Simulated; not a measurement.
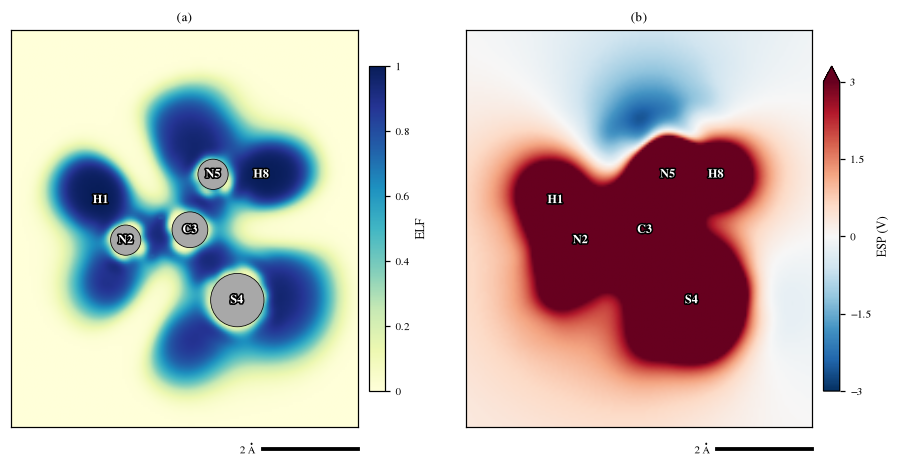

CH4N2S. (a) electron localisation function; (b) molecular electrostatic potential on the plane of atoms S4, C3 and N5. Grey discs cover the atomic cores in the ELF map.

The reactant side of a reaction path; geometry: PBE0-D4/def2-TZVP.

Computed with RKS PBE0-D4/def2-TZVPP.

```csv
atom,x (Å),y (Å),z (Å)
H,-0.2167,-1.8711,0.0283
N,-0.0668,-1.0135,-0.4829
C,-0.0015,0.0882,0.3303
S,0.0299,1.6531,-0.5307
N,0.0364,-0.0148,1.5906
H,-0.6096,-0.9242,-1.3253
H,0.6165,1.2073,-1.6539
H,0.2118,0.8750,2.0437
```

Read the bonding off the picture.

- The section cuts through H, N, C and S sites.
- C–N (1.27 Å): the ELF peaks at about 0.90 between the atoms; a multiple bond.
- C–S (1.79 Å): the ELF peaks at about 0.95 between the atoms; a shared electron pair.
- N–H (1.01 Å): the ELF climbs to about 1 towards the hydrogen, as it does in any bond to H; a covalent bond by its length.
- C–N (1.37 Å): the ELF peaks at about 0.90 between the atoms: a covalent bond.
- The ELF also peaks beside S4 and N5, away from the bonds: lone-pair regions.
- Outside the dense part of the molecule the potential is most negative (−2.6 V) near N5.

Cost: the PBE0-D4/def2-TZVPP run behind this (8 atoms in its input) took 3.1 s on 2 threads of Arm Neoverse V2. Command: `dft run in.yaml --threads 2 --pin off --events-out ev --progress --plain --max-ram 4352MiB`. The host was shared with other jobs. The program was a development build.
